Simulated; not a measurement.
# ZnO (CsCl type): Wannier runs under varied settings

Which of these Wannier inputs for ZnO (CsCl type) end well? Each is run as it stands.

Program: an electronic-structure code. Level of theory: plane waves, PAW; the settings change from run to run, as each input shows. These are calculated values, not measurements.

### 1 The system as given

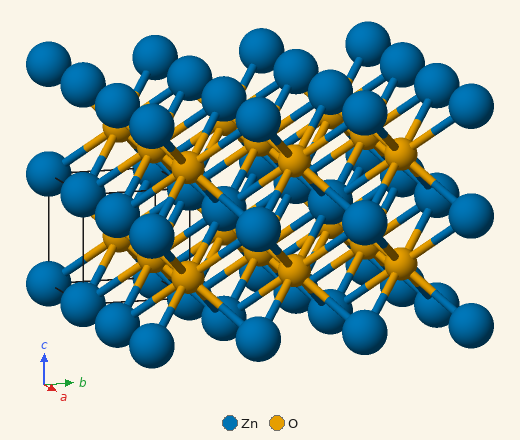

The starting structure, seen slightly off an axis (zinc blue, oxygen amber). 3×3×2 cells are drawn. Atoms on the faces are drawn again on the opposite ones.

As a file:

```
CELL_PARAMETERS angstrom
2.64617 0.00000 0.00000
0.00000 2.64617 0.00000
0.00000 0.00000 2.64617
ATOMIC_POSITIONS crystal
Zn 0.00000 0.00000 0.00000
O 0.50000 0.50000 0.50000
```

Cell and atoms come from an earlier r2SCAN relaxation.

### 2 Try 1

The input, input.yaml:

```yaml
crystal:
  lattice:
    - [2.646170959, 0.0, 0.0]
    - [0.0, 2.646170959, 0.0]
    - [0.0, 0.0, 2.646170959]
  atoms:
    - { symbol: Zn, position: [0.0, 0.0, 0.0] }
    - { symbol: O, position: [0.5, 0.5, 0.5] }
kpoints:
  mp_grid: { grid: [8, 8, 8] }
  band_path:
    path:
      - [[0.0, 0.0, 0.0], [-4.536165364462e-51, 0.5, -1.287510340734e-69], [0.5, 0.5, 2.426058852881e-35], [0.0, 0.0, 0.0], [0.5, 0.5, 0.5], [-4.536165364462e-51, 0.5, -1.287510340734e-69]]
      - [[0.5, 0.5, 0.5], [0.5, 0.5, 2.426058852881e-35]]
    npoints: 10
hamiltonian:
  xc: pbe
scf:
  occupations: { method: fermi_dirac, width: 0.02 }
  n_extra_bands: 8
output:
  forces: false
  stress: false
  eigenvalues: true
  wannier:
    kmesh: [6, 6, 6]
    projections: [{ species: Zn, l: d, shell: 3 }, { species: O, l: p, shell: 2 }]
    minimise: true
    write_hr: true
    conv_tol: 1.0e-08
    max_iter: 3000
    disentanglement: { window: [1.33, 20.33], frozen_window: [5.33, 12.33] }
```

Launch:

```bash
> dft run input.yaml --threads 4 --pin off --max-ram 3686MiB --backend cpu --events-out ev --progress --plain --runs-dir out
```

Log:

```text
Warning: RAYON_NUM_THREADS=4 ignored (pool sized by the plan → 4); use --threads N
scf.n_extra_bands = 8 over 9 filled bands (N_el = 18.0): the run solves 17 bands
Engine: dft, aarch64-unknown-linux-gnu
Pseudopotentials: kind: paw
Pseudopotential: Zn, paw, valence charge 12, recommended cutoff 420 eV (normal), Zn.paw
Pseudopotential: O, paw, valence charge 6, recommended cutoff 420 eV (normal), O.paw
Functional definition: PBE
  parameter kappa = 0.804
  parameter beta = 0.06672455060314922
  exchange = pbe_x(kappa = kappa, mu = beta*pi^2/3)
  correlation = pbe_c(beta = beta)
Crystal: 2 atoms, lattice volume = 18.529 Å³
Basis set: ecut = 420 eV, 365 PW (Γ)
Bands: 17, of which v1, the nominal top of the filled ones, is band 9 counted from 1 (8 counted from 0)
Symmetry: 48 space group operations
Space group: Pm-3m (ITA 221), of the structure as read, at distance tolerance 2.6e-5 Å
k-points: 35 of 512
Non-local potential: Zn, projectors of the file, l = 0: 2, l = 1: 2, l = 2: 3, l = 3: 1
Non-local potential: O, projectors of the file, l = 0: 2, l = 1: 2, l = 2: 1
PAW form: soft (Blöchl's): semilocal exchange-correlation on the pseudo side does not see the compensation charge
PAW one-centre angular grid: Zn, 590 points (default); XC on 64 Gauss nodes
PAW one-centre angular grid: O, 110 points (default); XC on 64 Gauss nodes
Initial density: superposition of atomic densities (neutral atoms: chi_scale 0, normalization atom), corrected by the library's trained network
Initial wavefunctions: pseudopotential atomic-orbital guess
Functional: x = pbe(κ = 0.804, μ = 0.2195149727645171), c = pbe(β = 0.06672455060314922)
SCF iter   1: F=—  HF=-3885.367431 eV  |F-HF|=—  |Δ(HF+E_count)|=         —  Δρ=2.87e-3  dr2=1.22e-3  ethr=1.77e-3  ⟨swp⟩=5.1  Hψ=2960  notcnv=0
preconditioner: auto → none  [insulator: Δε(μ)=0.960 eV  Ē_g=23.043 eV  σ=0.020 eV  W_gap=0.89  n_scr=6 (ndim 8)  ℏωp=36.6 eV  f_vac=0.000  D(μ)=0.18/eV (n_scr^D=0)  ε∞_Penn≈3.5]
SCF iter   2: F=—  HF=-3885.367777 eV  |F-HF|=—  |Δ(HF+E_count)|=   3.46e-4  Δρ=9.25e-4  dr2=1.19e-4  ethr=6.79e-6  ⟨swp⟩=2.3  Hψ=1241  notcnv=0  defer=59
SCF iter   3: F=—  HF=-3885.367797 eV  |F-HF|=—  |Δ(HF+E_count)|=   2.04e-5  Δρ=2.06e-4  dr2=5.35e-6  ethr=6.63e-7  ⟨swp⟩=2.4  Hψ=766  notcnv=0  defer=59
SCF iter   4: F=—  HF=-3885.367798 eV  |F-HF|=—  |Δ(HF+E_count)|=   1.00e-6  Δρ=5.99e-5  dr2=2.49e-7  ethr=2.97e-8  ⟨swp⟩=2.4  Hψ=792  notcnv=0  defer=59
iter 5 did not close the SCF: its close was put off for the readings that it lacked (scf_convergence_deferred on its scf_iter line)
SCF iter   5: F=-3885.367799 eV  HF=-3885.367799 eV  |F-HF|=1.66e-8  |Δ(HF+E_count)|=   1.71e-7  Δρ=1.36e-5  dr2=1.75e-8  ethr=1.38e-9  ⟨swp⟩=2.1  Hψ=823  notcnv=0  defer=59
SCF iter   6: F=-3885.367799 eV  HF=-3885.367799 eV  |F-HF|=6.91e-11  |Δ(HF+E_count)|=   1.30e-9  Δρ=2.77e-6  dr2=6.86e-10  ethr=9.72e-11  ⟨swp⟩=4.1  Hψ=2218  notcnv=0
SCF 1 converged in 6 iterations: F = -3885.367799 eV  dr2 = 6.86e-10
NSCF: frozen V_eff on 62 k-points
NSCF: frozen V_eff on 23 k-points
the Wannier pass solved 23 of the 216 points of its mesh, and has the states at the others by symmetry: states obtained by the crystal's operations at points that were solved too leave a residual of 2.52e-13 eV (read by the count's bands and the next), within 4.76e-6 eV
SCF converged after 6 iterations
Free energy (F): -3885.367799 eV
Harris-Foulkes:  -3885.367799 eV  (|F-HF|=6.91e-11)
Internal energy: -3885.367508 eV  (E = F + TS)
E sigma→0 (E₀):  -3885.367653 eV
Entropy (-TS):   -0.000291 eV (-0.146 meV/atom)
Fermi energy:    11.370965 eV
--- Per-component energies (eV) ---
  E_band       = 93.616748
  E_kinetic    = 306.619670
  E_local      = -1615.953115  (includes V_loc(G=0)·N_el)
  E_nonlocal   = 668.284715
  E_hartree    = 660.909476
  E_xc         = -210.297211
  E_vxc        = -145.478182  (∫ρ·V_xc dr)
  E_paw        = -1991.160395  (= ΣΔE_a)
  E_vpaw       = -441.677646  (= ΣTr[D̂ρ^β])
  E_aug_tail   = 0.002017  (compensation charges beyond the density's cutoff)
  E_ewald      = -1703.772665
  E_smearing   = -0.000291  (= −TS)
  E_closure    = -0.000000  (closes the sum)
  Σ components = -3885.367799   (vs F -3885.367799, Δ=0.00e0)
--- Band table (eV; the first three rows and the last of 35) ---
  k-point 0: bands = ["-7.5143", "4.7525", "4.7525", "5.9442", "5.9442", "5.9442", "10.0251", "10.0251", "10.0251", "10.7431", "25.6413", "25.6413", "29.3029", "29.3029", "29.3029", "43.3501", "43.3501"]
  k-point 1: bands = ["-7.3480", "4.7638", "4.7743", "5.8297", "5.8297", "5.9497", "8.3807", "10.2244", "10.2244", "12.2720", "24.4517", "25.8657", "29.0705", "29.0705", "30.6666", "39.5469", "40.8044"]
  k-point 2: bands = ["-6.9075", "4.4394", "4.8273", "5.5831", "5.5831", "5.9630", "6.9973", "10.6885", "10.6885", "13.8681", "22.1800", "26.5445", "28.4155", "28.4155", "33.6253", "35.7366", "39.4884"]
  k-point 34: bands = ["-4.4283", "3.9806", "3.9806", "3.9806", "6.2346", "6.2346", "9.9177", "9.9177", "9.9177", "16.8916", "16.8916", "16.8916", "21.2538", "32.5595", "32.5595", "32.5595", "46.4551"]
Error: a combination of the trial orbitals is all but absent from the optimal subspace at ik = 0: its weight there is 1.8e-15 of the largest combination's or less, which the computation cannot tell from zero, so that the projections give no starting gauge (the trial orbitals are those of output.wannier.projections, and ik = 0 is k-point 1 of the .win and .amn files); move output.wannier.disentanglement.frozen_window, whose bands are always kept in the subspace
```

It took 0.85 s on 4 threads of Arm Neoverse V1, shared host; peak memory 0.28 GiB.

What is wrong: It ended in an error. Some combination of the trial orbitals has almost no weight, at one k point, in the states chosen from the window. Fix: choose trial orbitals that match the bands, or move the windows as the message advises.

### 3 Try 2

input.yaml: that of step 2 with these lines changed.

```diff
@@ -19,3 +19,3 @@
   occupations: { method: fermi_dirac, width: 0.02 }
-  n_extra_bands: 8
+  n_extra_bands: 6
 output:
@@ -30,3 +30,2 @@
     conv_tol: 1.0e-08
-    max_iter: 3000
-    disentanglement: { window: [1.33, 20.33], frozen_window: [5.33, 12.33] }
+    max_iter: 3
```

Launch:

```bash
> dft run input.yaml --threads 4 --pin off --max-ram 3686MiB --backend cpu --events-out ev --progress --plain --runs-dir out
```

Log:

```text
Error: invalid value for `output.wannier.max_iter`: must be ≥ 5; got 3
```

It took 0.05 s on 4 threads of Arm Neoverse V1, shared host; peak memory 0.074 GiB.

Refused before any calculation. The last message names the cause.

### 4 Try 3

input.yaml: that of step 3 with these lines changed.

```diff
@@ -19,3 +19,3 @@
   occupations: { method: fermi_dirac, width: 0.02 }
-  n_extra_bands: 6
+  n_extra_bands: 8
 output:
@@ -25,3 +25,3 @@
   wannier:
-    kmesh: [6, 6, 6]
+    kmesh: [5, 5, 5]
     projections: [{ species: Zn, l: d, shell: 3 }, { species: O, l: p, shell: 2 }]
@@ -30,2 +30,7 @@
     conv_tol: 1.0e-08
-    max_iter: 3
+    max_iter: 1000
+    disentanglement: { window: [1.33, 20.33], frozen_window: [5.33, 12.33] }
+  write_density: true
+  write_potential: true
+  elf: true
+  volumetric_format: npy
```

Launch:

```bash
> dft run input.yaml --threads 4 --pin off --max-ram 3686MiB --backend cpu --events-out ev --progress --plain --runs-dir out
```

Log:

```text
Warning: RAYON_NUM_THREADS=4 ignored (pool sized by the plan → 4); use --threads N
scf.n_extra_bands = 8 over 9 filled bands (N_el = 18.0): the run solves 17 bands
Engine: dft, aarch64-unknown-linux-gnu
Pseudopotentials: kind: paw
Pseudopotential: Zn, paw, valence charge 12, recommended cutoff 420 eV (normal), Zn.paw
Pseudopotential: O, paw, valence charge 6, recommended cutoff 420 eV (normal), O.paw
Functional definition: PBE
  parameter kappa = 0.804
  parameter beta = 0.06672455060314922
  exchange = pbe_x(kappa = kappa, mu = beta*pi^2/3)
  correlation = pbe_c(beta = beta)
Crystal: 2 atoms, lattice volume = 18.529 Å³
Basis set: ecut = 420 eV, 365 PW (Γ)
Bands: 17, of which v1, the nominal top of the filled ones, is band 9 counted from 1 (8 counted from 0)
Symmetry: 48 space group operations
Space group: Pm-3m (ITA 221), of the structure as read, at distance tolerance 2.6e-5 Å
k-points: 35 of 512
Non-local potential: Zn, projectors of the file, l = 0: 2, l = 1: 2, l = 2: 3, l = 3: 1
Non-local potential: O, projectors of the file, l = 0: 2, l = 1: 2, l = 2: 1
PAW form: soft (Blöchl's): semilocal exchange-correlation on the pseudo side does not see the compensation charge
PAW one-centre angular grid: Zn, 590 points (default); XC on 64 Gauss nodes
PAW one-centre angular grid: O, 110 points (default); XC on 64 Gauss nodes
Initial density: superposition of atomic densities (neutral atoms: chi_scale 0, normalization atom), corrected by the library's trained network
Initial wavefunctions: pseudopotential atomic-orbital guess
Functional: x = pbe(κ = 0.804, μ = 0.2195149727645171), c = pbe(β = 0.06672455060314922)
SCF iter   1: F=—  HF=-3885.367431 eV  |F-HF|=—  |Δ(HF+E_count)|=         —  Δρ=2.87e-3  dr2=1.22e-3  ethr=1.77e-3  ⟨swp⟩=5.1  Hψ=2960  notcnv=0
preconditioner: auto → none  [insulator: Δε(μ)=0.960 eV  Ē_g=23.043 eV  σ=0.020 eV  W_gap=0.89  n_scr=6 (ndim 8)  ℏωp=36.6 eV  f_vac=0.000  D(μ)=0.18/eV (n_scr^D=0)  ε∞_Penn≈3.5]
SCF iter   2: F=—  HF=-3885.367777 eV  |F-HF|=—  |Δ(HF+E_count)|=   3.46e-4  Δρ=9.25e-4  dr2=1.19e-4  ethr=6.79e-6  ⟨swp⟩=2.3  Hψ=1241  notcnv=0  defer=59
SCF iter   3: F=—  HF=-3885.367797 eV  |F-HF|=—  |Δ(HF+E_count)|=   2.04e-5  Δρ=2.06e-4  dr2=5.35e-6  ethr=6.63e-7  ⟨swp⟩=2.4  Hψ=766  notcnv=0  defer=59
SCF iter   4: F=—  HF=-3885.367798 eV  |F-HF|=—  |Δ(HF+E_count)|=   1.00e-6  Δρ=5.99e-5  dr2=2.49e-7  ethr=2.97e-8  ⟨swp⟩=2.4  Hψ=792  notcnv=0  defer=59
iter 5 did not close the SCF: its close was put off for the readings that it lacked (scf_convergence_deferred on its scf_iter line)
SCF iter   5: F=-3885.367799 eV  HF=-3885.367799 eV  |F-HF|=1.66e-8  |Δ(HF+E_count)|=   1.71e-7  Δρ=1.36e-5  dr2=1.75e-8  ethr=1.38e-9  ⟨swp⟩=2.1  Hψ=823  notcnv=0  defer=59
SCF iter   6: F=-3885.367799 eV  HF=-3885.367799 eV  |F-HF|=6.91e-11  |Δ(HF+E_count)|=   1.30e-9  Δρ=2.77e-6  dr2=6.86e-10  ethr=9.72e-11  ⟨swp⟩=4.1  Hψ=2218  notcnv=0
SCF 1 converged in 6 iterations: F = -3885.367799 eV  dr2 = 6.86e-10
NSCF: frozen V_eff on 62 k-points
NSCF: frozen V_eff on 13 k-points
the Wannier pass solved 13 of the 125 points of its mesh, and has the states at the others by symmetry: states obtained by the crystal's operations at points that were solved too leave a residual of 2.73e-13 eV (read by the count's bands and the next), within 4.76e-6 eV
SCF converged after 6 iterations
Free energy (F): -3885.367799 eV
Harris-Foulkes:  -3885.367799 eV  (|F-HF|=6.91e-11)
Internal energy: -3885.367508 eV  (E = F + TS)
E sigma→0 (E₀):  -3885.367653 eV
Entropy (-TS):   -0.000291 eV (-0.146 meV/atom)
Fermi energy:    11.370965 eV
--- Per-component energies (eV) ---
  E_band       = 93.616748
  E_kinetic    = 306.619670
  E_local      = -1615.953115  (includes V_loc(G=0)·N_el)
  E_nonlocal   = 668.284715
  E_hartree    = 660.909476
  E_xc         = -210.297211
  E_vxc        = -145.478182  (∫ρ·V_xc dr)
  E_paw        = -1991.160395  (= ΣΔE_a)
  E_vpaw       = -441.677646  (= ΣTr[D̂ρ^β])
  E_aug_tail   = 0.002017  (compensation charges beyond the density's cutoff)
  E_ewald      = -1703.772665
  E_smearing   = -0.000291  (= −TS)
  E_closure    = -0.000000  (closes the sum)
  Σ components = -3885.367799   (vs F -3885.367799, Δ=0.00e0)
--- Band table (eV; the first three rows and the last of 35) ---
  k-point 0: bands = ["-7.5143", "4.7525", "4.7525", "5.9442", "5.9442", "5.9442", "10.0251", "10.0251", "10.0251", "10.7431", "25.6413", "25.6413", "29.3029", "29.3029", "29.3029", "43.3501", "43.3501"]
  k-point 1: bands = ["-7.3480", "4.7638", "4.7743", "5.8297", "5.8297", "5.9497", "8.3807", "10.2244", "10.2244", "12.2720", "24.4517", "25.8657", "29.0705", "29.0705", "30.6666", "39.5469", "40.8044"]
  k-point 2: bands = ["-6.9075", "4.4394", "4.8273", "5.5831", "5.5831", "5.9630", "6.9973", "10.6885", "10.6885", "13.8681", "22.1800", "26.5445", "28.4155", "28.4155", "33.6253", "35.7366", "39.4884"]
  k-point 34: bands = ["-4.4283", "3.9806", "3.9806", "3.9806", "6.2346", "6.2346", "9.9177", "9.9177", "9.9177", "16.8916", "16.8916", "16.8916", "21.2538", "32.5595", "32.5595", "32.5595", "46.4551"]
Error: a combination of the trial orbitals is all but absent from the optimal subspace at ik = 0: its weight there is 1.8e-15 of the largest combination's or less, which the computation cannot tell from zero, so that the projections give no starting gauge (the trial orbitals are those of output.wannier.projections, and ik = 0 is k-point 1 of the .win and .amn files); move output.wannier.disentanglement.frozen_window, whose bands are always kept in the subspace
```

Wall time 0.73 s (4 threads of Arm Neoverse V1, shared host); peak memory 0.27 GiB.

**Diagnosis.** It ended in an error. Some combination of the trial orbitals has almost no weight, at one k point, in the states chosen from the window. Fix: choose trial orbitals that match the bands, or move the windows as the message advises.

### 5 Try 4

input.yaml: that of step 4 with these lines changed.

```diff
@@ -25,3 +25,3 @@
   wannier:
-    kmesh: [5, 5, 5]
+    kmesh: [6, 6, 6]
     projections: [{ species: Zn, l: d, shell: 3 }, { species: O, l: p, shell: 2 }]
@@ -29,8 +29,4 @@
     write_hr: true
-    conv_tol: 1.0e-08
+    conv_tol: 0.001
     max_iter: 1000
     disentanglement: { window: [1.33, 20.33], frozen_window: [5.33, 12.33] }
-  write_density: true
-  write_potential: true
-  elf: true
-  volumetric_format: npy
```

Launch:

```bash
> dft run input.yaml --threads 4 --pin off --max-ram 3686MiB --backend cpu --events-out ev --progress --plain --runs-dir out
```

Log:

```text
Warning: RAYON_NUM_THREADS=4 ignored (pool sized by the plan → 4); use --threads N
scf.n_extra_bands = 8 over 9 filled bands (N_el = 18.0): the run solves 17 bands
Engine: dft, aarch64-unknown-linux-gnu
Pseudopotentials: kind: paw
Pseudopotential: Zn, paw, valence charge 12, recommended cutoff 420 eV (normal), Zn.paw
Pseudopotential: O, paw, valence charge 6, recommended cutoff 420 eV (normal), O.paw
Functional definition: PBE
  parameter kappa = 0.804
  parameter beta = 0.06672455060314922
  exchange = pbe_x(kappa = kappa, mu = beta*pi^2/3)
  correlation = pbe_c(beta = beta)
Crystal: 2 atoms, lattice volume = 18.529 Å³
Basis set: ecut = 420 eV, 365 PW (Γ)
Bands: 17, of which v1, the nominal top of the filled ones, is band 9 counted from 1 (8 counted from 0)
Symmetry: 48 space group operations
Space group: Pm-3m (ITA 221), of the structure as read, at distance tolerance 2.6e-5 Å
k-points: 35 of 512
Non-local potential: Zn, projectors of the file, l = 0: 2, l = 1: 2, l = 2: 3, l = 3: 1
Non-local potential: O, projectors of the file, l = 0: 2, l = 1: 2, l = 2: 1
PAW form: soft (Blöchl's): semilocal exchange-correlation on the pseudo side does not see the compensation charge
PAW one-centre angular grid: Zn, 590 points (default); XC on 64 Gauss nodes
PAW one-centre angular grid: O, 110 points (default); XC on 64 Gauss nodes
Initial density: superposition of atomic densities (neutral atoms: chi_scale 0, normalization atom), corrected by the library's trained network
Initial wavefunctions: pseudopotential atomic-orbital guess
Functional: x = pbe(κ = 0.804, μ = 0.2195149727645171), c = pbe(β = 0.06672455060314922)
SCF iter   1: F=—  HF=-3885.367431 eV  |F-HF|=—  |Δ(HF+E_count)|=         —  Δρ=2.87e-3  dr2=1.22e-3  ethr=1.77e-3  ⟨swp⟩=5.1  Hψ=2960  notcnv=0
preconditioner: auto → none  [insulator: Δε(μ)=0.960 eV  Ē_g=23.043 eV  σ=0.020 eV  W_gap=0.89  n_scr=6 (ndim 8)  ℏωp=36.6 eV  f_vac=0.000  D(μ)=0.18/eV (n_scr^D=0)  ε∞_Penn≈3.5]
SCF iter   2: F=—  HF=-3885.367777 eV  |F-HF|=—  |Δ(HF+E_count)|=   3.46e-4  Δρ=9.25e-4  dr2=1.19e-4  ethr=6.79e-6  ⟨swp⟩=2.3  Hψ=1241  notcnv=0  defer=59
SCF iter   3: F=—  HF=-3885.367797 eV  |F-HF|=—  |Δ(HF+E_count)|=   2.04e-5  Δρ=2.06e-4  dr2=5.35e-6  ethr=6.63e-7  ⟨swp⟩=2.4  Hψ=766  notcnv=0  defer=59
SCF iter   4: F=—  HF=-3885.367798 eV  |F-HF|=—  |Δ(HF+E_count)|=   1.00e-6  Δρ=5.99e-5  dr2=2.49e-7  ethr=2.97e-8  ⟨swp⟩=2.4  Hψ=792  notcnv=0  defer=59
iter 5 did not close the SCF: its close was put off for the readings that it lacked (scf_convergence_deferred on its scf_iter line)
SCF iter   5: F=-3885.367799 eV  HF=-3885.367799 eV  |F-HF|=1.66e-8  |Δ(HF+E_count)|=   1.71e-7  Δρ=1.36e-5  dr2=1.75e-8  ethr=1.38e-9  ⟨swp⟩=2.1  Hψ=823  notcnv=0  defer=59
SCF iter   6: F=-3885.367799 eV  HF=-3885.367799 eV  |F-HF|=6.91e-11  |Δ(HF+E_count)|=   1.30e-9  Δρ=2.77e-6  dr2=6.86e-10  ethr=9.72e-11  ⟨swp⟩=4.1  Hψ=2218  notcnv=0
SCF 1 converged in 6 iterations: F = -3885.367799 eV  dr2 = 6.86e-10
NSCF: frozen V_eff on 62 k-points
NSCF: frozen V_eff on 23 k-points
the Wannier pass solved 23 of the 216 points of its mesh, and has the states at the others by symmetry: states obtained by the crystal's operations at points that were solved too leave a residual of 2.52e-13 eV (read by the count's bands and the next), within 4.76e-6 eV
SCF converged after 6 iterations
Free energy (F): -3885.367799 eV
Harris-Foulkes:  -3885.367799 eV  (|F-HF|=6.91e-11)
Internal energy: -3885.367508 eV  (E = F + TS)
E sigma→0 (E₀):  -3885.367653 eV
Entropy (-TS):   -0.000291 eV (-0.146 meV/atom)
Fermi energy:    11.370965 eV
--- Per-component energies (eV) ---
  E_band       = 93.616748
  E_kinetic    = 306.619670
  E_local      = -1615.953115  (includes V_loc(G=0)·N_el)
  E_nonlocal   = 668.284715
  E_hartree    = 660.909476
  E_xc         = -210.297211
  E_vxc        = -145.478182  (∫ρ·V_xc dr)
  E_paw        = -1991.160395  (= ΣΔE_a)
  E_vpaw       = -441.677646  (= ΣTr[D̂ρ^β])
  E_aug_tail   = 0.002017  (compensation charges beyond the density's cutoff)
  E_ewald      = -1703.772665
  E_smearing   = -0.000291  (= −TS)
  E_closure    = -0.000000  (closes the sum)
  Σ components = -3885.367799   (vs F -3885.367799, Δ=0.00e0)
--- Band table (eV; the first three rows and the last of 35) ---
  k-point 0: bands = ["-7.5143", "4.7525", "4.7525", "5.9442", "5.9442", "5.9442", "10.0251", "10.0251", "10.0251", "10.7431", "25.6413", "25.6413", "29.3029", "29.3029", "29.3029", "43.3501", "43.3501"]
  k-point 1: bands = ["-7.3480", "4.7638", "4.7743", "5.8297", "5.8297", "5.9497", "8.3807", "10.2244", "10.2244", "12.2720", "24.4517", "25.8657", "29.0705", "29.0705", "30.6666", "39.5469", "40.8044"]
  k-point 2: bands = ["-6.9075", "4.4394", "4.8273", "5.5831", "5.5831", "5.9630", "6.9973", "10.6885", "10.6885", "13.8681", "22.1800", "26.5445", "28.4155", "28.4155", "33.6253", "35.7366", "39.4884"]
  k-point 34: bands = ["-4.4283", "3.9806", "3.9806", "3.9806", "6.2346", "6.2346", "9.9177", "9.9177", "9.9177", "16.8916", "16.8916", "16.8916", "21.2538", "32.5595", "32.5595", "32.5595", "46.4551"]
Error: a combination of the trial orbitals is all but absent from the optimal subspace at ik = 0: its weight there is 1.8e-15 of the largest combination's or less, which the computation cannot tell from zero, so that the projections give no starting gauge (the trial orbitals are those of output.wannier.projections, and ik = 0 is k-point 1 of the .win and .amn files); move output.wannier.disentanglement.frozen_window, whose bands are always kept in the subspace
```

It took 0.85 s on 4 threads of Arm Neoverse V1, shared host; peak memory 0.28 GiB.

**Diagnosis.** It ended in an error. Some combination of the trial orbitals has almost no weight, at one k point, in the states chosen from the window. Cure: choose trial orbitals that match the bands, or move the windows as the message advises.

### 6 Summary

```tsv
try	settings	ended	fault	time
1	PBE, 8 functions, 6×6×6, window 1.33 to 20.33 eV, frozen 5.33 to 12.33 eV	stopped by an error	some combination of the trial orbitals has almost no weight, at one k point, in the states chosen from the window	0.85 s
2	PBE, 8 functions, 6×6×6	refused	see the message	0.05 s
3	PBE, 8 functions, 5×5×5, window 1.33 to 20.33 eV, frozen 5.33 to 12.33 eV	stopped by an error	some combination of the trial orbitals has almost no weight, at one k point, in the states chosen from the window	0.73 s
4	PBE, 8 functions, 6×6×6, window 1.33 to 20.33 eV, frozen 5.33 to 12.33 eV	stopped by an error	some combination of the trial orbitals has almost no weight, at one k point, in the states chosen from the window	0.85 s
```

In words: 3 stopped by an error, 1 refused. No run passed without a fault or warning, so no result is quoted.
